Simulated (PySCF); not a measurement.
**What a change does: NMR shielding calculation on C2H5NO3Si**

System: C2H5NO3Si.
Method of the first run: GIAO PBE0/STO-3G NMR shielding, non-relativistic, gas phase (PySCF 2.14.0).

The geometry comes from this level: PBE0-D3(BJ)/def2-SVP. Text and figures count atoms from 1; the logs count them from 0 in places.

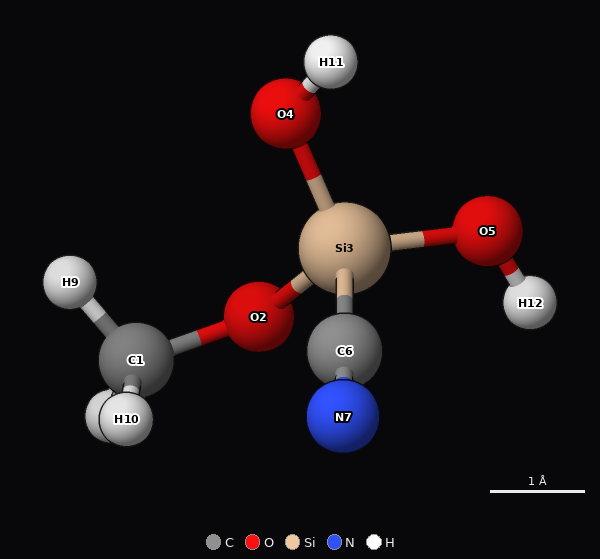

Fig. 1: The input geometry (ball-and-stick view, seen at a tilt; atoms are numbered from 1 in the order of the input). Bond lengths as drawn: C–H 1.10 Å, C–N 1.16 Å, C–O 1.41 Å, C–Si 1.86 Å, H–O 0.96 Å and O–Si 1.63 to 1.64 Å.

Input file, the first run:
```
{"job": {"kind": "nmr", "xc": "PBE0", "basis": "STO-3G", "pop": true}, "charge": 0, "multiplicity": 1}
C      1.932378     0.033735     0.041981
O      0.776209    -0.725543     0.299771
Si    -0.767769    -0.207865     0.268844
O     -1.037667     0.891738     1.447754
O     -1.809049    -1.459947     0.418235
C     -1.029867     0.611789    -1.385042
N     -1.165660     1.119929    -2.418398
H      2.788303    -0.651862    -0.032430
H      2.127132     0.749975     0.856776
H      1.852065     0.592474    -0.906777
H     -1.928832     1.233680     1.563764
H     -1.698771    -2.217129    -0.164297
```

The first line tells a small driver script what to run in PySCF; the rest is the geometry in Å.

Command:
```bash
OMP_NUM_THREADS=1 python <driver script> task.json out
```

Hardware: 1 CPU thread, shared host.

Output (the first run):
```
coarse grid: 11216 points
cycle   1  E = -640.2976518523  dE =  1.239e+00  |g| = 9.095e-01  |ddm| = 4.622e+00
cycle   2  E = -640.0930163104  dE =  2.046e-01  |g| = 1.322e+00  |ddm| = 2.893e+00
cycle   3  E = -640.5345360487  dE = -4.415e-01  |g| = 3.952e-01  |ddm| = 1.834e+00
cycle   4  E = -640.5746415872  dE = -4.011e-02  |g| = 5.902e-02  |ddm| = 4.240e-01
cycle   5  E = -640.5756617169  dE = -1.020e-03  |g| = 6.222e-03  |ddm| = 7.853e-02
cycle   6  E = -640.5756722035  dE = -1.049e-05  |g| = 3.208e-03  |ddm| = 1.431e-02
cycle   7  E = -640.5756754831  dE = -3.280e-06  |g| = 3.500e-04  |ddm| = 5.245e-03
final grid: 105824 points
cycle   8  E = -640.5205171221  dE = -8.177e-06  |g| = 4.764e-03  |ddm| = 1.853e-02
cycle   9  E = -640.5205172212  dE = -9.907e-08  |g| = 4.779e-03  |ddm| = 1.290e-02
cycle  10  E = -640.5205236500  dE = -6.429e-06  |g| = 1.431e-03  |ddm| = 6.637e-03
cycle  11  E = -640.5205241665  dE = -5.165e-07  |g| = 1.215e-04  |ddm| = 1.361e-03
cycle  12  E = -640.5205241709  dE = -4.350e-09  |g| = 3.840e-05  |ddm| = 2.278e-04
cycle  13  E = -640.5205241714  dE = -4.588e-10  |g| = 5.439e-06  |ddm| = 5.866e-05
converged SCF energy = -640.5205241714

GIAO shielding tensors (ppm)
atom      isotropic    diamagn.    paramagn.     s11        s22        s33       span
  0 C      186.830     245.951     -59.120    163.967    166.956    229.568     65.601
  1 O      419.336     378.804      40.532    334.685    448.707    474.616    139.931
  2 Si     554.042     866.307    -312.265    486.679    585.682    589.766    103.087
  3 O      403.533     379.856      23.678    316.416    423.069    471.115    154.699
  4 O      401.460     376.998      24.462    319.546    420.488    464.345    144.799
  5 C      134.192     268.437    -134.245     55.767     57.787    289.022    233.255
  6 N       34.806     322.203    -287.397   -109.684   -102.414    316.514    426.198
  7 H       30.198      28.882       1.315     25.963     26.918     37.712     11.750
  8 H       30.447      30.153       0.294     25.874     28.333     37.135     11.260
  9 H       30.504      31.482      -0.979     26.072     29.421     36.018      9.946
 10 H       33.989      30.111       3.878     26.316     29.742     45.910     19.594
 11 H       33.958      29.700       4.257     26.378     30.037     45.458     19.080
```

The input of the second run differs as follows (lines with − go, lines with + come):
```diff
-"basis": "STO-3G"
+"basis": "cc-pVDZ"
```

What does this change do to the results?

The total energy of the second run is 5161.4 kcal/mol lower, which measures the change of settings and not a stability. The HOMO goes from −4.90 to −8.77 eV. The LUMO goes from 4.13 to −0.05 eV. The dipole moment goes from 2.07 to 1.92 D. Of all shieldings, the largest change is that of O2, by −116.5 ppm. The SCF takes 14 iterations against 13. The basis functions go from 44 to 127.

Output (the second run):
```
coarse grid: 11216 points
cycle   1  E = -648.5123135742  dE =  1.021e+00  |g| = 1.085e+00  |ddm| = 6.658e+00
cycle   2  E = -648.1626338100  dE =  3.497e-01  |g| = 1.718e+00  |ddm| = 3.519e+00
cycle   3  E = -648.7185709855  dE = -5.559e-01  |g| = 2.738e-01  |ddm| = 2.202e+00
cycle   4  E = -648.7323467859  dE = -1.378e-02  |g| = 1.191e-01  |ddm| = 4.076e-01
cycle   5  E = -648.7354313511  dE = -3.085e-03  |g| = 1.596e-02  |ddm| = 1.441e-01
cycle   6  E = -648.7354933863  dE = -6.204e-05  |g| = 4.918e-03  |ddm| = 3.376e-02
cycle   7  E = -648.7354972726  dE = -3.886e-06  |g| = 1.900e-03  |ddm| = 7.921e-03
final grid: 105824 points
cycle   8  E = -648.7456878487  dE = -1.393e-05  |g| = 9.617e-03  |ddm| = 4.136e-02
cycle   9  E = -648.7456696288  dE =  1.822e-05  |g| = 1.389e-02  |ddm| = 2.960e-02
cycle  10  E = -648.7457058301  dE = -3.620e-05  |g| = 1.171e-03  |ddm| = 1.696e-02
cycle  11  E = -648.7457061212  dE = -2.911e-07  |g| = 3.826e-04  |ddm| = 2.014e-03
cycle  12  E = -648.7457061461  dE = -2.488e-08  |g| = 1.735e-04  |ddm| = 5.557e-04
cycle  13  E = -648.7457061524  dE = -6.337e-09  |g| = 4.166e-05  |ddm| = 2.390e-04
cycle  14  E = -648.7457061528  dE = -3.317e-10  |g| = 1.235e-05  |ddm| = 6.744e-05
converged SCF energy = -648.7457061528

GIAO shielding tensors (ppm)
atom      isotropic    diamagn.    paramagn.     s11        s22        s33       span
  0 C      147.482     243.589     -96.107    121.414    124.876    196.157     74.743
  1 O      302.863     390.682     -87.819    238.455    318.973    351.163    112.707
  2 Si     494.147     887.645    -393.498    441.721    513.423    527.297     85.576
  3 O      293.832     381.772     -87.940    269.649    284.096    327.751     58.102
  4 O      289.085     383.609     -94.524    266.094    277.615    323.545     57.451
  5 C       81.286     264.056    -182.770    -24.330    -21.171    289.361    313.691
  6 N      -55.349     339.604    -394.953   -239.780   -229.438    303.171    542.951
  7 H       27.768      28.452      -0.684     23.566     25.490     34.248     10.682
  8 H       27.719      29.566      -1.847     23.236     25.693     34.227     10.990
  9 H       27.582      31.175      -3.593     23.331     26.350     33.064      9.734
 10 H       29.599      29.980      -0.381     22.139     23.879     42.780     20.641
 11 H       29.621      31.353      -1.732     22.072     24.254     42.535     20.463
```

The two runs side by side:

| quantity | the first run | the second run |
| --- | --- | --- |
| outcome | converged | converged |
| total energy (hartree) | −640.520524 | −648.745706 |
| HOMO (eV) | −4.90 | −8.77 |
| LUMO (eV) | 4.13 | −0.05 |
| dipole moment (D) | 2.07 | 1.92 |
| shielding of C1 (ppm) | 186.8 | 147.5 |
| shielding of O2 (ppm) | 419.3 | 302.9 |
| shielding of Si3 (ppm) | 554.0 | 494.1 |
| shielding of O4 (ppm) | 403.5 | 293.8 |
| shielding of O5 (ppm) | 401.5 | 289.1 |
| shielding of C6 (ppm) | 134.2 | 81.3 |
| shielding of N7 (ppm) | 34.8 | −55.3 |
| SCF iterations | 13 | 14 |
| basis functions | 44 | 127 |
| wall time (shared host) | 4 s | 14 s |

Hardware for the timed runs behind this: one thread of Arm Neoverse V1. The machines were shared with other jobs.
